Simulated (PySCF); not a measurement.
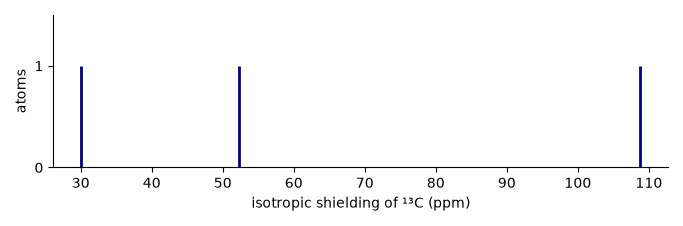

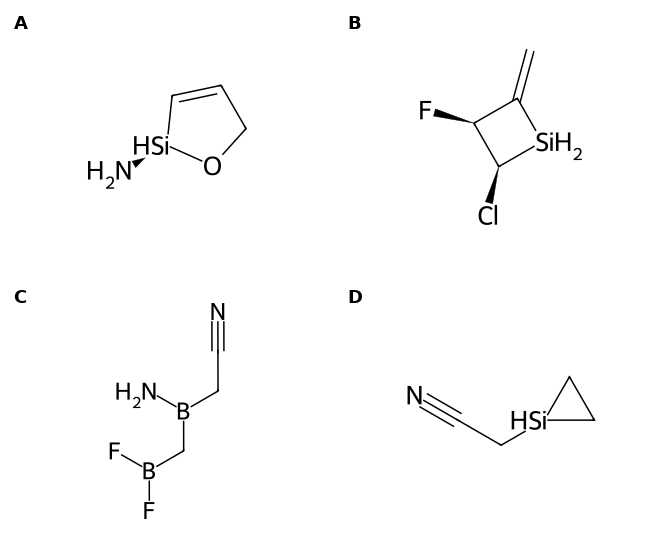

The sticks are computed shieldings of one of the molecules, for one fixed geometry (GFN2-xTB) with near-equal lines merged to their mean. Low shielding means a high chemical shift. Method: GIAO PBE0/pcSseg-1 NMR shielding, non-relativistic, gas phase (PySCF 2.14.0).

> Which molecule gives this pattern?

A, `N[Si@H]1C=CCO1`. Its 3 C atoms give lines at 30.1, 52.2, 108.8 ppm.

The geometry is semi-empirical. Around B, Si such bond lengths and angles can be off by a tenth of an ångström or more and by several degrees, and values that hang on the shape move with them.

Cost: 4 timed runs behind this (PBE0/pcSseg-1 NMR shielding; inputs of 13 to 15 atoms) needed 28 to 62 s of wall time each, on one thread of Arm Neoverse N1. The hosts were shared with other jobs, which can slow a run.
